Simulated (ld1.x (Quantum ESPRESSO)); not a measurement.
# Zr: generating and testing an ultrasoft potential

Aim: build the potential from the settings below, then test how well it stands in for the atom: other configurations, scattering, ghost states and the plane-wave cutoff that it needs.

Method: ld1.x (Quantum ESPRESSO) 7.5, PBE, scalar-relativistic.

### Step 1. The design

Typed settings, in words:

```json
{
 "element": "zirconium (Zr, Z = 40)",
 "type": "ultrasoft",
 "frozen core": "[Kr]",
 "valence charge": "4",
 "reference configuration": "4d2 5s2 5p0",
 "partial waves": "5s (bound): rcut 3.25, rcutus 3.45 bohr; 5s channel at 4.4 Ry: rcut 3.25, rcutus 3.45 bohr; 5p (bound, empty): rcut 3.35, rcutus 4.60 bohr; 5p channel at 0.3 Ry: rcut 3.35, rcutus 4.60 bohr; 4d (bound): rcut 1.75, rcutus 2.05 bohr; 4d channel at 1.7 Ry: rcut 1.75, rcutus 2.05 bohr",
 "local potential": "all-electron potential smoothed inside 1.80 bohr (lloc = -1)",
 "core correction": "a·sin(br)/r model core, default radius (core density twice the valence density)",
 "augmentation charge": "PSQ, inside the norm-conserving radii"
}
```

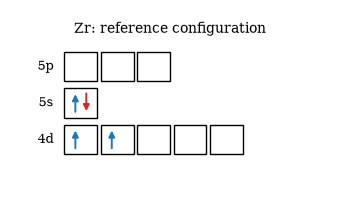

The outer shells as boxes. The arrows follow Hund's rule for the drawing; the calculation itself is spin-unpolarised.

An earlier all-electron run gives the scale for the radii.

All-electron outer shells of the reference configuration (PBE, scalar-relativistic, ld1.x):

| shell | level (eV) | outermost node (bohr) | outermost maximum (bohr) |
| --- | --- | --- | --- |
| 4s | -54.50 | 0.55 | 1.08 |
| 4p | -32.46 | 0.56 | 1.17 |
| 5s | -4.44 | 1.47 | 3.15 |
| 4d | -3.60 | 0.58 | 1.59 |
| 5p | -1.47 | 1.70 | 4.15 |

### Step 2. Generation

Input file Zr.in:

```
 &input
   title='Zr', zed=40., rel=1, dft='PBE', iswitch=3,
   config='[Kr] 4d2 5s2 5p0',
   nld=3, rlderiv=5.00, eminld=-2.0, emaxld=5.0, deld=0.02
 /
 &inputp
   pseudotype=3, tm=.true., lloc=-1, rcloc=1.80,
   nlcc=.true.,
   which_augfun='PSQ', rmatch_augfun_nc=.true.,
   file_pseudopw='Zr.UPF', file_wfcaegen='ae.wfc', file_wfcncgen='nc.wfc', file_beta='beta', file_chi='chi', file_wfcusgen='us.wfc'
 /
6
5S  1  0   2.00   0.00  3.25  3.45  0.0
5S  1  0   0.00   4.40  3.25  3.45  0.0
5P  2  1   0.00   0.00  3.35  4.60  0.0
5P  2  1   0.00   0.30  3.35  4.60  0.0
4D  3  2   2.00   0.00  1.75  2.05  0.0
4D  3  2   0.00   1.70  1.75  2.05  0.0
 &test
   configts(1)='4d2 5s2 5p0'
 /
```

Started as:

```
ld1.x < Zr.in > Zr.out
```

Output in Zr.out (without the banner and most projector matrices):

```text
     Program LD1 v.7.5
     --------------------------- All-electron run ----------------------------

     Zr
     scalar relativistic calculation

     atomic number is 40.00
     dft =PBE   lsd =0 sic =0 latt =0  beta=0.20 tr2=1.0E-14
     Exchange-correlation= PBE
                           (   1   4   3   4   0   0   0)
     mesh =1225 r(mesh) = 100.59681 a.u. xmin = -7.00 dx = 0.01250
     1 Ry =  13.60569312 eV, c = 137.03599908

     n l     nl                  e(Ry)          e(Ha)          e(eV)
     1 0     1S 1( 2.00)     -1310.1237      -655.0619    -17825.1411
     2 0     2S 1( 2.00)      -181.5303       -90.7651     -2469.8452
     2 1     2P 1( 6.00)      -161.8775       -80.9388     -2202.4559
     3 0     3S 1( 2.00)       -29.7501       -14.8750      -404.7707
     3 1     3P 1( 6.00)       -23.3474       -11.6737      -317.6579
     4 0     4S 1( 2.00)        -4.0060        -2.0030       -54.5045
     4 1     4P 1( 6.00)        -2.3859        -1.1929       -32.4614
     3 2     3D 1(10.00)       -12.8408        -6.4204      -174.7080
     4 2     4D 1( 2.00)        -0.2645        -0.1323        -3.5989
     5 0     5S 1( 2.00)        -0.3263        -0.1631        -4.4392
     5 1     5P 1( 0.00)        -0.1080        -0.0540        -1.4693

     final scf error:  3.8E-15 reached in  25 iterations

     Etot =   -7197.066779 Ry,   -3598.533389 Ha,  -97921.081979 eV

     Ekin =    7400.180090 Ry,    3700.090045 Ha,  100684.579354 eV
     Encl =  -17329.433663 Ry,   -8664.716831 Ha, -235778.956414 eV
     Eh   =    2959.970718 Ry,    1479.985359 Ha,   40272.453242 eV
     Exc  =    -227.783923 Ry,    -113.891962 Ha,   -3099.158161 eV

     normalization and overlap integrals

     s(1S/1S) =  1.000000  <r> =   0.0371  <r2> =    0.0019  r(max) =   0.0241
     s(2S/2S) =  1.000000  <r> =   0.1626  <r2> =    0.0312  r(max) =   0.1368
     s(2P/2P) =  1.000000  <r> =   0.1417  <r2> =    0.0245  r(max) =   0.1093
     s(3S/3S) =  1.000000  <r> =   0.4585  <r2> =    0.2410  r(max) =   0.4060
     s(3P/3P) =  1.000000  <r> =   0.4621  <r2> =    0.2489  r(max) =   0.4010
     s(4S/4S) =  1.000000  <r> =   1.2129  <r2> =    1.6687  r(max) =   1.0764
     s(4P/4P) =  1.000000  <r> =   1.3687  <r2> =    2.1516  r(max) =   1.1748
     s(3D/3D) =  1.000000  <r> =   0.4525  <r2> =    0.2477  r(max) =   0.3495
     s(4D/4D) =  1.000000  <r> =   2.2977  <r2> =    6.6283  r(max) =   1.5859
     s(5S/5S) =  1.000000  <r> =   3.7281  <r2> =   15.8828  r(max) =   3.1538
     s(5P/5P) =  1.000000  <r> =   5.1644  <r2> =   31.0604  r(max) =   4.1521

     ------------------------ End of All-electron run ------------------------

     --------------------- Generating US pseudopotential ---------------------

      Generating local potential from pseudized AE potential:
      Matching radius rcloc =   1.8000

      Local pseudo, rcloc= 1.797 Estimated cut-off energy=     7.73 Ry

      Computing core charge for nlcc:

       r > 1.99 : true rho core
       r < 1.99 : rho core = a sin(br)/r    a=   2.35  b=   1.35

      Integrated core pseudo-charge :   4.44
      Wfc-us  5S rcutus= 3.442  Estimated cut-off energy=     3.87 Ry
      Wfc-us  5S rcutus= 3.442  Estimated cut-off energy=     5.40 Ry
      Wfc-us  5P rcutus= 4.647  Estimated cut-off energy=     3.54 Ry
      Wfc-us  5P rcutus= 4.647  Estimated cut-off energy=     4.85 Ry
      Wfc-us  4D rcutus= 2.036  Estimated cut-off energy=    27.31 Ry
      Wfc-us  4D rcutus= 2.036  Estimated cut-off energy=    40.14 Ry

     Q pseudized with Bessel functions
     Expected ecutrho=     136.3094 due to l1=  2   l2=  2

     ------------------- End of pseudopotential generation -------------------

     [... the all-electron block is printed once more ...]


     Computing logarithmic derivative in   4.97731
     Computing logarithmic derivative in   4.97731
     Computing the partial wave expansion
     R is outside the sphere for l=    0 j= 0.00
     R is outside the sphere for l=    0 j= 0.00
     R is outside the sphere for l=    1 j= 0.00
     R is outside the sphere for l=    1 j= 0.00
     R is outside the sphere for l=    2 j= 0.00
     R is outside the sphere for l=    2 j= 0.00

     ---------------------- Testing the pseudopotential ----------------------

     Zr
     scalar relativistic calculation

     atomic number is 40.00   valence charge is  4.00
     dft =PBE   lsd =0 sic =0 latt =0  beta=0.20 tr2=1.0E-14
     mesh =1225 r(mesh) = 100.59681 xmin = -7.00 dx = 0.01250

     n l     nl             e AE (Ry)        e PS (Ry)    De AE-PS (Ry)
     3 2     4D   1( 2.00)       -0.26451       -0.26451        0.00000
     1 0     5S   1( 2.00)       -0.32628       -0.32628        0.00000
     2 1     5P   1( 0.00)       -0.10799       -0.10799        0.00000

     eps = 1.3E-16  iter =  3

     Etot =   -7197.066779 Ry,   -3598.533389 Ha,  -97921.081979 eV
     Etotps =    -9.314164 Ry,      -4.657082 Ha,    -126.725656 eV

     Ekin =       5.216946 Ry,       2.608473 Ha,      70.980165 eV
     Encl =     -14.888803 Ry,      -7.444401 Ha,    -202.572481 eV
     Ehrt =       4.834171 Ry,       2.417085 Ha,      65.772243 eV
     Ecxc =      -5.930770 Ry,      -2.965385 Ha,     -80.692241 eV
     (Ecc =      -3.570306 Ry,      -1.785153 Ha,     -48.576494 eV)
     Epseu=       1.454293 Ry,       0.727146 Ha,      19.786658 eV

     ---------------------- End of pseudopotential test ----------------------
```

Run time: 1.3 s. Hardware: 1 thread, shared host. (Generation and the later configuration tests together.)

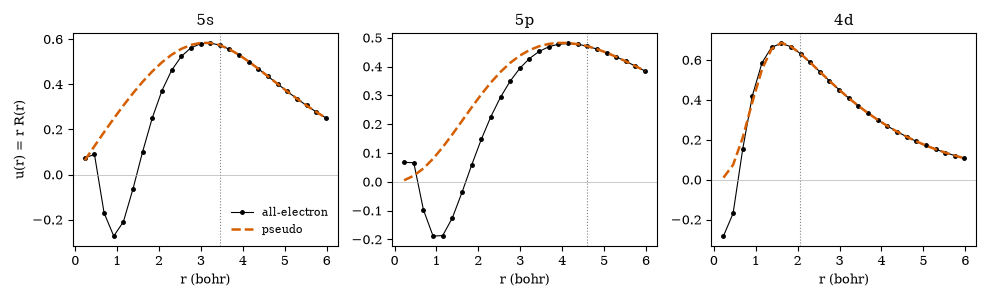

Bound waves of the atom and their pseudo partners (5s, 5p, 4d), with the matching radii dotted. The curves join 26 sampled radii, too few to resolve the innermost nodes.

### Step 3. Transferability test

Input file Zr.test.in:

```
 &input
   title='Zr', zed=40., rel=1, dft='PBE', iswitch=2,
   config='[Kr] 4d2 5s2 5p0'
 /
 &test
   file_pseudo='Zr.UPF', nconf=8,
   configts(1)='4d2 5s2 5p0',
   configts(2)='4d2 5s1 5p0',
   configts(3)='4d2 5s0 5p0',
   configts(4)='4d1 5s0 5p0',
   configts(5)='4d3 5s1 5p0',
   configts(6)='4d2.5 5s1.5 5p0',
   configts(7)='4d2 5s0 5p1',
   configts(8)='4d3 5s0 5p0'
 /
```

Started as:

```
ld1.x < Zr.test.in > Zr.test.out
```

Zr.test.out, the pseudopotential blocks, each with the warnings that came before it:

```text
     ---------------------- Testing the pseudopotential ----------------------

     Zr
     scalar relativistic calculation

     atomic number is 40.00   valence charge is  4.00
     dft =PBE   lsd =0 sic =0 latt =0  beta=0.20 tr2=1.0E-14
     mesh =1225 r(mesh) = 100.59681 xmin = -7.00 dx = 0.01250

     n l     nl             e AE (Ry)        e PS (Ry)    De AE-PS (Ry)
     3 2     4D   1( 2.00)       -0.26451       -0.26451        0.00000
     1 0     5S   1( 2.00)       -0.32628       -0.32628        0.00000
     2 1     5P   1( 0.00)       -0.10799       -0.10799        0.00000

     eps = 1.3E-16  iter =  3

     Etot =   -7197.066779 Ry,   -3598.533389 Ha,  -97921.081979 eV
     Etotps =    -9.314164 Ry,      -4.657082 Ha,    -126.725656 eV

     Ekin =       5.216946 Ry,       2.608473 Ha,      70.980165 eV
     Encl =     -14.888803 Ry,      -7.444401 Ha,    -202.572481 eV
     Ehrt =       4.834171 Ry,       2.417085 Ha,      65.772243 eV
     Ecxc =      -5.930770 Ry,      -2.965385 Ha,     -80.692241 eV
     (Ecc =      -3.570306 Ry,      -1.785153 Ha,     -48.576494 eV)
     Epseu=       1.454293 Ry,       0.727146 Ha,      19.786658 eV

     ---------------------- End of pseudopotential test ----------------------

     ---------------------- Testing the pseudopotential ----------------------

     Zr
     [...]
     n l     nl             e AE (Ry)        e PS (Ry)    De AE-PS (Ry)
     3 2     4D   1( 2.00)       -0.73368       -0.73355       -0.00012
     1 0     5S   1( 1.00)       -0.73090       -0.73192        0.00103
     2 1     5P   1( 0.00)       -0.46021       -0.46066        0.00044

     eps = 4.6E-15  iter =  9

     Etot =   -7196.542213 Ry,   -3598.271106 Ha,  -97913.944892 eV
     Etotps =    -8.789138 Ry,      -4.394569 Ha,    -119.582317 eV
     dEtot_ae =       0.524566 Ry
     dEtot_ps =       0.525026 Ry,   Delta E=      -0.000460 Ry

     [...]
     ---------------------- End of pseudopotential test ----------------------

     ---------------------- Testing the pseudopotential ----------------------

     Zr
     [...]
     n l     nl             e AE (Ry)        e PS (Ry)    De AE-PS (Ry)
     3 2     4D   1( 2.00)       -1.27152       -1.27440        0.00288
     1 0     5S   1( 0.00)       -1.17881       -1.18341        0.00461
     2 1     5P   1( 0.00)       -0.85757       -0.86027        0.00270

     eps = 9.2E-15  iter =  6

     Etot =   -7195.591120 Ry,   -3597.795560 Ha,  -97901.004620 eV
     Etotps =    -7.835395 Ry,      -3.917698 Ha,    -106.605984 eV
     dEtot_ae =       1.475659 Ry
     dEtot_ps =       1.478769 Ry,   Delta E=      -0.003110 Ry

     [...]
     ---------------------- End of pseudopotential test ----------------------

     Warning: n=2, l=1 expected 0 nodes, found 1
     ---------------------- Testing the pseudopotential ----------------------

     Zr
     [...]
     n l     nl             e AE (Ry)        e PS (Ry)    De AE-PS (Ry)
     3 2     4D   1( 1.00)       -2.07285       -2.11240        0.03955  !
     1 0     5S   1( 0.00)       -1.78561       -1.79829        0.01268  !
     2 1     5P   1( 0.00)       -1.39421       -1.39421        0.00000

     eps = 6.4E-15  iter =  5

     Etot =   -7193.928092 Ry,   -3596.964046 Ha,  -97878.377969 eV
     Etotps =    -6.153376 Ry,      -3.076688 Ha,     -83.720941 eV
     dEtot_ae =       3.138687 Ry
     dEtot_ps =       3.160788 Ry,   Delta E=      -0.022101 Ry

     [...]
     ---------------------- End of pseudopotential test ----------------------

     ---------------------- Testing the pseudopotential ----------------------

     Zr
     [...]
     n l     nl             e AE (Ry)        e PS (Ry)    De AE-PS (Ry)
     3 2     4D   1( 3.00)       -0.17151       -0.16798       -0.00353
     1 0     5S   1( 1.00)       -0.28240       -0.28521        0.00281
     2 1     5P   1( 0.00)       -0.08636       -0.08862        0.00226

     eps = 6.3E-15  iter = 19

     Etot =   -7196.978959 Ry,   -3598.489480 Ha,  -97919.887130 eV
     Etotps =    -9.222326 Ry,      -4.611163 Ha,    -125.476143 eV
     dEtot_ae =       0.087820 Ry
     dEtot_ps =       0.091838 Ry,   Delta E=      -0.004018 Ry

     [...]
     ---------------------- End of pseudopotential test ----------------------

     ---------------------- Testing the pseudopotential ----------------------

     Zr
     [...]
     n l     nl             e AE (Ry)        e PS (Ry)    De AE-PS (Ry)
     3 2     4D   1( 2.50)       -0.21388       -0.21072       -0.00316
     1 0     5S   1( 1.50)       -0.30267       -0.30373        0.00107
     2 1     5P   1( 0.00)       -0.09608       -0.09709        0.00100

     eps = 7.5E-15  iter =  7

     Etot =   -7197.029014 Ry,   -3598.514507 Ha,  -97920.568163 eV
     Etotps =    -9.275159 Ry,      -4.637579 Ha,    -126.194963 eV
     dEtot_ae =       0.037765 Ry
     dEtot_ps =       0.039005 Ry,   Delta E=      -0.001240 Ry

     [...]
     ---------------------- End of pseudopotential test ----------------------

     ---------------------- Testing the pseudopotential ----------------------

     Zr
     [...]
     n l     nl             e AE (Ry)        e PS (Ry)    De AE-PS (Ry)
     3 2     4D   1( 2.00)       -0.80483       -0.80721        0.00238
     1 0     5S   1( 0.00)       -0.77878       -0.78095        0.00217
     2 1     5P   1( 1.00)       -0.50340       -0.50396        0.00056

     eps = 5.5E-15  iter =  9

     Etot =   -7196.269130 Ry,   -3598.134565 Ha,  -97910.229412 eV
     Etotps =    -8.514954 Ry,      -4.257477 Ha,    -115.851852 eV
     dEtot_ae =       0.797649 Ry
     dEtot_ps =       0.799210 Ry,   Delta E=      -0.001561 Ry

     [...]
     ---------------------- End of pseudopotential test ----------------------

     ---------------------- Testing the pseudopotential ----------------------

     Zr
     [...]
     n l     nl             e AE (Ry)        e PS (Ry)    De AE-PS (Ry)
     3 2     4D   1( 3.00)       -0.59945       -0.59256       -0.00689  !
     1 0     5S   1( 0.00)       -0.65674       -0.66036        0.00362
     2 1     5P   1( 0.00)       -0.40744       -0.41071        0.00327

     eps = 6.5E-15  iter =  8

     Etot =   -7196.514013 Ry,   -3598.257007 Ha,  -97913.561222 eV
     Etotps =    -8.754119 Ry,      -4.377059 Ha,    -119.105853 eV
     dEtot_ae =       0.552765 Ry
     dEtot_ps =       0.560045 Ry,   Delta E=      -0.007280 Ry

     [...]
     ---------------------- End of pseudopotential test ----------------------
```

Excitation and ionisation energies from 4d2 5s2 5p0, with the error of the potential. A star marks tests that logged a warning.

```tsv
valence configuration	charge	ΔE all-electron (eV)	error AE − PS (meV)
4d2 5s1 5p0	+1	7.137	-6.3
4d2 5s0 5p0	+2	20.077	-42
4d1 5s0 5p0 *	+3	42.704	-301
4d3 5s1 5p0	0	1.195	-55
4d2.5 5s1.5 5p0	0	0.514	-17
4d2 5s0 5p1	+1	10.853	-21
4d3 5s0 5p0	+1	7.521	-99
```

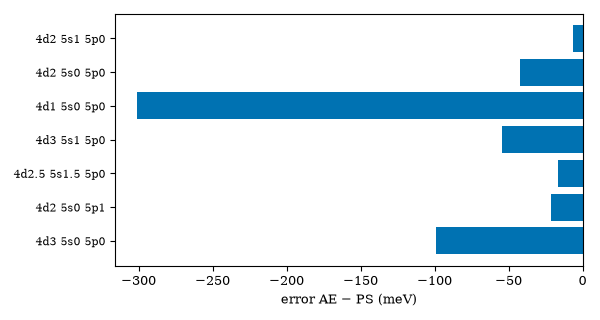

Error of the potential in each test configuration.

### Step 4. Scattering by logarithmic derivatives

Taken from the files of the generation run. The phase is arctan(r·u′/u) with u = r·R, unwrapped, with energies in Ry. A pole is an energy at which the radial function vanishes at the test radius. The pseudo phase is shifted by a multiple of π to meet the all-electron one at the reference energy. Levels narrower than the energy grid can be missing from the poles. Left out: s, where the overlap operator is not positive , so their phases aren't trusted. The last column is the largest difference on the grid between −1 and +1 Ry.

| channel | radius (bohr) | reference (Ry) | poles AE | poles PS | window around the reference with phases within 0.05 rad (Ry) | largest difference near zero (rad) |
| --- | --- | --- | --- | --- | --- | --- |
| p | 4.98 | -0.11 | 0.31, 2.48 | 0.31, 2.30 | below 1.2 | 0.001 |
| d | 4.98 | -0.26 | -0.23, 1.18, 3.57 | -0.23, 1.18, 3.57 | the whole range | 0.000 |

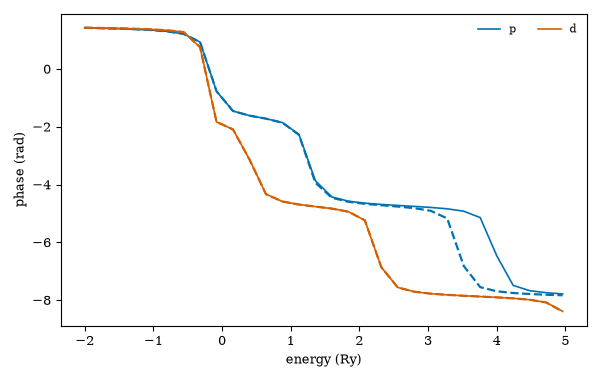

All-electron (solid) and pseudo (dashed) phases against energy.

### Step 5. Plane-wave convergence, by spherical Bessel functions

This step uses the generator's waves and projectors in a separate script. Basis: spherical Bessel functions vanishing at 20 bohr, q² up to the cutoff; potential fixed at the reference.

No cutoffs are read. The overlap operator is not positive in s (lowest eigenvalue -0.071), so the test is not defined there. Ghost test: ghost state, bound below the all-electron valence or empty levels of the same l: p at -43.0 eV (s not tested).

### Step 6. Outcome

```
                                                quantity                                                   value
                                                 cutoffs                                          not determined
                                            bound ghosts                                          p at -43.00 eV
                            largest test error (AE − PS)  -301 meV, for 4d1 5s0 5p0 (this test logged a warning)
largest phase difference near zero energy, channels read                                               0.001 rad
         lowest eigenvalue of the overlap (Bessel basis)                                              -0.071 (s)
               density cutoff estimated by the generator                                                  136 Ry
```

**Reading.** A bound ghost (p) makes it unfit for use: electrons can fall into a state that the atom doesn't have. The overlap operator is not positive definite in s, so a plane-wave run would break down once the basis is large enough. By total energies transferability is poor: the largest error is 301 meV on 42.7 eV, for 4d1 5s0 5p0. No cutoffs are read. Near zero energy the phases of the channels with partial waves that could be evaluated agree within 0.001 rad.
